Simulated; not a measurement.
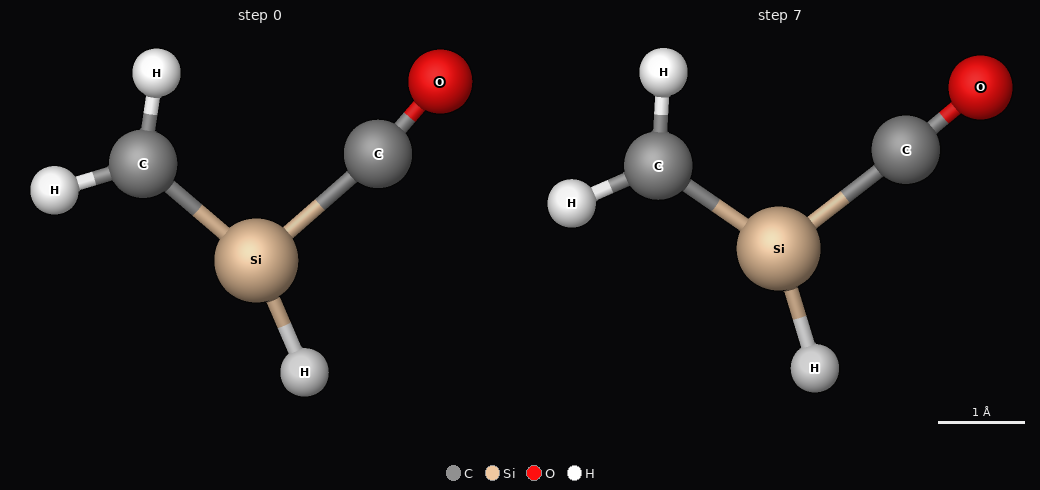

The structure of C$_{2}$H$_{3}$OSi (charge +1) before (left) and after (right) a relaxation, at one scale.

The picture is a ball-and-stick view, seen face on.

The run was meant to prepare an end point of a later path (hydrogen shift) calculation, from a guessed geometry; whether the relaxed structure still is that end point isn't judged here.

Theory: RKS PBE-D4/def2-SVP. Set-up: no spin polarisation; force threshold 0.02 eV/Å; at most 50 steps.

> Summarise the run.

The atom that moves furthest after the best rigid fit is the O atom (0.25 Å). Largest moves by element: O 0.25 Å, H 0.16 Å, Si 0.14 Å, C 0.10 Å. Some distances before and after: H–Si 1.444 → 1.482 Å, C–Si 1.761 → 1.728 Å, C–H 1.082 → 1.105 Å, C–O 1.119 → 1.138 Å. Bond angles that change, for instance: C–Si–H 154.1° → 141.9°, C–Si–C 97.9° → 107.2°, Si–C–O 171.8° → 178.0°. After 6 accepted moves (7 points after the start) the energy has fallen by 14.1 kJ/mol. The largest force component goes from 2.2 to 0.0047 eV/Å. The line search rejected the trial step at point 3 of the run, counted from 0.

Timing: the PBE-D4/def2-SVP relaxation behind this (7 atoms in its input) took 27 s (wall time) on one thread (processor not recorded). Launch command: `dft run input.yaml --threads 1 --pin off --max-ram 2048MiB --backend cpu --events-out ev --progress --plain --runs-dir out`. The program was a development build.
